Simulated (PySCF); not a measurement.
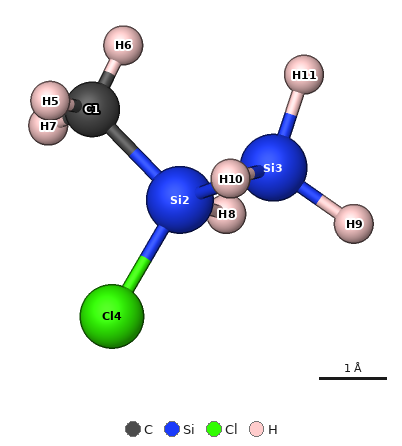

Figure 1. The starting structure (ball-and-stick view, seen at a tilt; atoms are numbered from 1 in the order of the input). Bond lengths as drawn: Cl–Si 2.04 Å, C–H 1.09 Å, C–Si 1.90 Å, H–Si 1.46 to 1.47 Å and Si–Si 2.32 Å.

## CH₇ClSi₂: geometry relaxation

The run: geometry relaxation of CH₇ClSi₂. Method and program: PBE0-D3(BJ)/def2-SVPD geometry optimisation, gas phase (PySCF 2.14.0).

### Input
```
{"job": {"xc": "PBE0", "basis": "def2-SVPD", "d3": "d3bj", "grid": 2, "kind": "geom"}, "charge": 0, "multiplicity": 1}
C     -0.901703     1.490858     0.030552
Si    -0.514304    -0.270837    -0.580331
Si     1.399939    -1.140610     0.395890
Cl    -2.144319    -1.417414    -0.130382
H     -1.046926     1.513163     1.107918
H     -0.090708     2.173722    -0.205018
H     -1.806915     1.883577    -0.425798
H     -0.485973    -0.233181    -2.049927
H      1.892049    -2.330538    -0.302479
H      1.219364    -1.519410     1.800095
H      2.479495    -0.149329     0.359479
```

The first line tells a small driver script what to run in PySCF; the rest is the geometry in Å.

Hardware: 1 CPU thread, shared host.

Command:
```bash
OMP_NUM_THREADS=1 python <driver script> task.json out
```

### Output
```
step   0  E = -1080.76806439  max force = 0.027561
step   1  E = -1080.77215031  max force = 0.005974
step   2  E = -1080.77243029  max force = 0.003330
step   3  E = -1080.77251167  max force = 0.000701
step   4  E = -1080.77252928  max force = 0.000628
step   5  E = -1080.77257047  max force = 0.001290
step   6  E = -1080.77259560  max force = 0.001541
step   7  E = -1080.77263053  max force = 0.001055
step   8  E = -1080.77265078  max force = 0.000537
step   9  E = -1080.77266133  max force = 0.000524
step  10  E = -1080.77266470  max force = 0.000479
step  11  E = -1080.77266597  max force = 0.000229
optimisation converged
```

### Trajectory as extended XYZ (Å, eV, eV/Å), 9 of the 12 frames kept, from step=0 to step=11
```
11
Properties=species:S:1:pos:R:3:forces:R:3 step=0 energy=-29409.19700
C    -0.9017    1.4909    0.0306    0.2258  -0.7124  -0.0899
Si   -0.5143   -0.2708   -0.5803    0.0049   1.4172   0.1663
Si    1.3999   -1.1406    0.3959    0.0611  -0.1110  -0.0405
Cl   -2.1443   -1.4174   -0.1304   -0.7453  -0.7124   0.2998
H    -1.0469    1.5132    1.1079   -0.0314  -0.0575   0.4482
H    -0.0907    2.1737   -0.2050    0.4388   0.2716  -0.1459
H    -1.8069    1.8836   -0.4258   -0.3746   0.0150  -0.2744
H    -0.4860   -0.2332   -2.0499    0.2395  -0.0811  -0.4367
H     1.8921   -2.3305   -0.3025    0.0890  -0.4603  -0.3626
H     1.2194   -1.5194    1.8001   -0.2664  -0.0586   0.5227
H     2.4795   -0.1493    0.3595    0.3587   0.4895  -0.0870
11
Properties=species:S:1:pos:R:3:forces:R:3 step=1 energy=-29409.30818
C    -1.0909    1.5457    0.0558   -0.0649   0.0686  -0.0738
Si   -0.7516   -0.1426   -0.6790   -0.1236  -0.3072   0.1672
Si    1.1788   -1.1433    0.2176   -0.0730   0.0958   0.0078
Cl   -2.3908   -1.4099   -0.2146    0.2711   0.2190  -0.1036
H    -1.2119    1.5019    1.1479    0.0152  -0.0683  -0.0227
H    -0.2625    2.2362   -0.1695   -0.0033  -0.0384  -0.0192
H    -2.0139    1.9656   -0.3729    0.0285  -0.0021   0.0165
H    -0.6697   -0.0979   -2.1699   -0.0624   0.0635   0.0195
H     1.5878   -2.3651   -0.5368   -0.0406   0.0085   0.0008
H     0.9223   -1.4912    1.6480    0.0375   0.0000  -0.0101
H     2.2856   -0.1362    0.1465    0.0156  -0.0394   0.0177
11
Properties=species:S:1:pos:R:3:forces:R:3 step=3 energy=-29409.31802
C    -1.0971    1.5459    0.0498   -0.0016  -0.0079   0.0045
Si   -0.7462   -0.1432   -0.6729   -0.0360   0.0084  -0.0052
Si    1.1779   -1.1352    0.2255    0.0173   0.0056  -0.0018
Cl   -2.3656   -1.4043   -0.2279    0.0062  -0.0113  -0.0016
H    -1.2097    1.4890    1.1418    0.0038   0.0108   0.0041
H    -0.2678    2.2326   -0.1799    0.0040   0.0018   0.0022
H    -2.0218    1.9639   -0.3731   -0.0038  -0.0013  -0.0009
H    -0.6833   -0.0741   -2.1631    0.0177   0.0043  -0.0016
H     1.5459   -2.3666   -0.5333   -0.0103  -0.0092   0.0020
H     0.9389   -1.4835    1.6578   -0.0018   0.0060   0.0045
H     2.3120   -0.1615    0.1485    0.0045  -0.0072  -0.0062
11
Properties=species:S:1:pos:R:3:forces:R:3 step=4 energy=-29409.31849
C    -1.0989    1.5472    0.0508   -0.0002  -0.0152   0.0089
Si   -0.7459   -0.1418   -0.6723   -0.0046   0.0323  -0.0108
Si    1.1783   -1.1348    0.2254    0.0115  -0.0041  -0.0017
Cl   -2.3607   -1.4071   -0.2314   -0.0163  -0.0243   0.0046
H    -1.2112    1.4909    1.1429    0.0017   0.0085   0.0005
H    -0.2696    2.2340   -0.1787    0.0011   0.0017  -0.0010
H    -2.0238    1.9644   -0.3724   -0.0025   0.0008  -0.0007
H    -0.6797   -0.0706   -2.1624    0.0147   0.0039   0.0004
H     1.5342   -2.3720   -0.5302   -0.0066  -0.0063   0.0046
H     0.9412   -1.4771    1.6596   -0.0010   0.0069   0.0035
H     2.3192   -0.1699    0.1419    0.0023  -0.0042  -0.0082
11
Properties=species:S:1:pos:R:3:forces:R:3 step=6 energy=-29409.32030
C    -1.1079    1.5520    0.0596   -0.0040  -0.0095   0.0140
Si   -0.7412   -0.1304   -0.6718    0.0792   0.0337  -0.0124
Si    1.1793   -1.1369    0.2229   -0.0232  -0.0215   0.0055
Cl   -2.3402   -1.4211   -0.2562   -0.0439  -0.0223   0.0062
H    -1.2207    1.4960    1.1517   -0.0024  -0.0073  -0.0059
H    -0.2801    2.2421   -0.1669   -0.0061   0.0016  -0.0076
H    -2.0334    1.9670   -0.3649    0.0033   0.0025   0.0004
H    -0.6533   -0.0452   -2.1604   -0.0111   0.0055   0.0033
H     1.4668   -2.4123   -0.4984    0.0049   0.0028   0.0080
H     0.9587   -1.4260    1.6720    0.0064   0.0086  -0.0006
H     2.3551   -0.2221    0.0856   -0.0031   0.0060  -0.0109
11
Properties=species:S:1:pos:R:3:forces:R:3 step=7 energy=-29409.32125
C    -1.1117    1.5524    0.0675    0.0006   0.0068   0.0074
Si   -0.7349   -0.1222   -0.6747    0.0543  -0.0055  -0.0068
Si    1.1782   -1.1408    0.2211   -0.0214  -0.0127   0.0071
Cl   -2.3328   -1.4246   -0.2792   -0.0203   0.0030  -0.0022
H    -1.2260    1.4907    1.1590   -0.0013  -0.0103  -0.0034
H    -0.2866    2.2472   -0.1550   -0.0061   0.0015  -0.0018
H    -2.0377    1.9668   -0.3566    0.0022  -0.0023   0.0003
H    -0.6365   -0.0238   -2.1618   -0.0166   0.0038   0.0022
H     1.4220   -2.4448   -0.4639    0.0063   0.0026   0.0055
H     0.9765   -1.3785    1.6823    0.0060   0.0066  -0.0011
H     2.3726   -0.2593    0.0345   -0.0037   0.0064  -0.0070
11
Properties=species:S:1:pos:R:3:forces:R:3 step=8 energy=-29409.32180
C    -1.1120    1.5506    0.0732    0.0067   0.0141   0.0006
Si   -0.7302   -0.1183   -0.6789    0.0088  -0.0276  -0.0011
Si    1.1767   -1.1436    0.2201   -0.0077  -0.0017   0.0026
Cl   -2.3331   -1.4219   -0.2965    0.0027   0.0177  -0.0065
H    -1.2273    1.4813    1.1640   -0.0003  -0.0074  -0.0011
H    -0.2894    2.2497   -0.1451   -0.0043   0.0007   0.0036
H    -2.0387    1.9647   -0.3496    0.0002  -0.0050   0.0007
H    -0.6290   -0.0100   -2.1650   -0.0105   0.0011   0.0009
H     1.3976   -2.4660   -0.4363    0.0043   0.0002   0.0032
H     0.9899   -1.3427    1.6890    0.0026   0.0040  -0.0005
H     2.3786   -0.2806   -0.0017   -0.0024   0.0039  -0.0026
11
Properties=species:S:1:pos:R:3:forces:R:3 step=10 energy=-29409.32218
C    -1.1080    1.5457    0.0770    0.0066   0.0036  -0.0032
Si   -0.7291   -0.1198   -0.6851   -0.0246  -0.0139   0.0030
Si    1.1750   -1.1441    0.2189    0.0069   0.0049  -0.0048
Cl   -2.3426   -1.4125   -0.3093    0.0104   0.0088  -0.0024
H    -1.2236    1.4656    1.1670   -0.0005   0.0003   0.0010
H    -0.2872    2.2485   -0.1351    0.0004  -0.0004   0.0028
H    -2.0359    1.9607   -0.3422   -0.0012  -0.0008   0.0010
H    -0.6314   -0.0054   -2.1707    0.0032  -0.0010  -0.0003
H     1.3931   -2.4785   -0.4131    0.0001  -0.0016   0.0014
H     0.9979   -1.3126    1.6927   -0.0012   0.0004   0.0011
H     2.3750   -0.2846   -0.0270    0.0000  -0.0003   0.0005
11
Properties=species:S:1:pos:R:3:forces:R:3 step=11 energy=-29409.32221
C    -1.1067    1.5445    0.0771    0.0020  -0.0014  -0.0015
Si   -0.7307   -0.1213   -0.6860   -0.0118  -0.0023   0.0012
Si    1.1749   -1.1430    0.2182    0.0036   0.0023  -0.0027
Cl   -2.3454   -1.4111   -0.3095    0.0036   0.0011   0.0004
H    -1.2222    1.4628    1.1671   -0.0005   0.0010   0.0009
H    -0.2854    2.2469   -0.1337    0.0012  -0.0005   0.0002
H    -2.0347    1.9606   -0.3409   -0.0004   0.0014   0.0003
H    -0.6334   -0.0073   -2.1718    0.0026  -0.0005  -0.0001
H     1.3956   -2.4785   -0.4106   -0.0001  -0.0008   0.0008
H     0.9978   -1.3086    1.6923   -0.0003   0.0000   0.0006
H     2.3733   -0.2817   -0.0292    0.0001  -0.0002  -0.0002
```

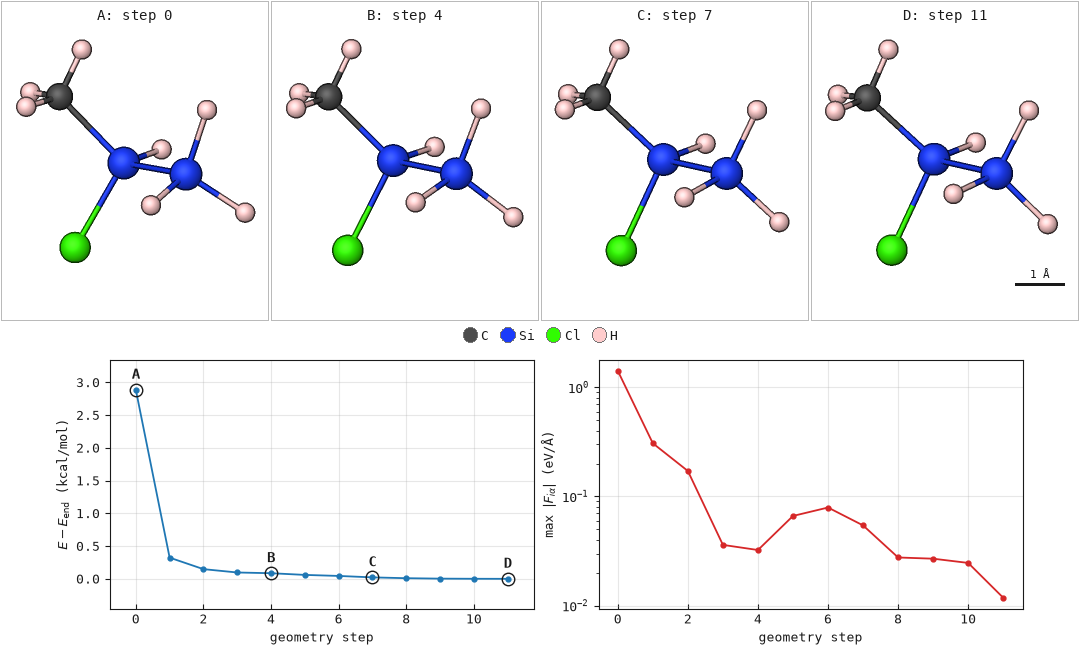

Figure 2. Frames of the relaxation (ball-and-stick view, seen at a tilt) above the curves, on which the letters mark them (steps are counted from 0).

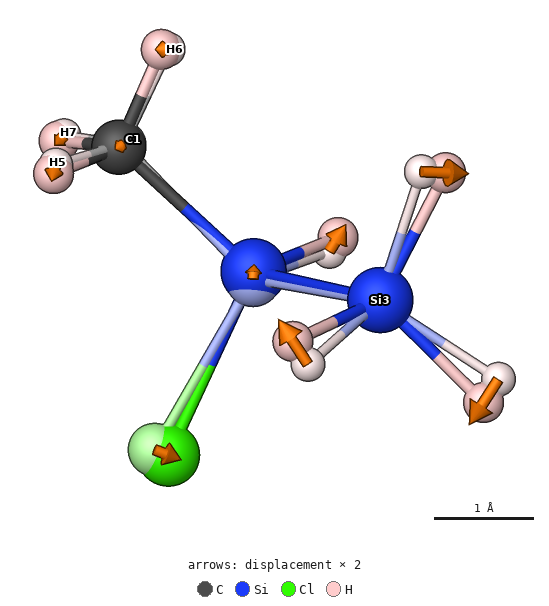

Figure 3. Start (faint) and end (solid) with the displacements as orange arrows, magnified 2 times (ball-and-stick view, seen at a tilt). The two geometries are laid on each other by the best rigid fit. The largest moves after the best rigid fit, 0.28 Å, are those of H9 and H10. Largest moves by element: H 0.28 Å, Cl 0.15 Å, Si 0.08 Å, C 0.06 Å. Among the contacts that change: Si2–Cl4 2.043 → 2.101 Å, C1–Si2 1.904 → 1.871 Å, Si3–H11 1.466 → 1.496 Å, Si3–H9 1.465 → 1.492 Å. Among the angles that change: Si3–Si2–Cl4 110.8° → 106.8°, Si2–Si3–H10 113.5° → 109.4°, Si3–Si2–H8 114.5° → 111.4°. After 11 geometry steps the energy has fallen by 2.89 kcal/mol. Largest force component: 1.4 eV/Å at the start, 0.012 eV/Å at the end. (Atoms are counted from 1 in the order of the input.)

### Key numbers

```csv
quantity,value
outcome,converged
total energy,−1080.772666 hartree
dipole moment,2.07 D
point group,C1
wall time,1.7 min
peak memory,0.61 GiB
```

Hardware: one thread of Arm Neoverse V2. The machine was shared with other jobs.
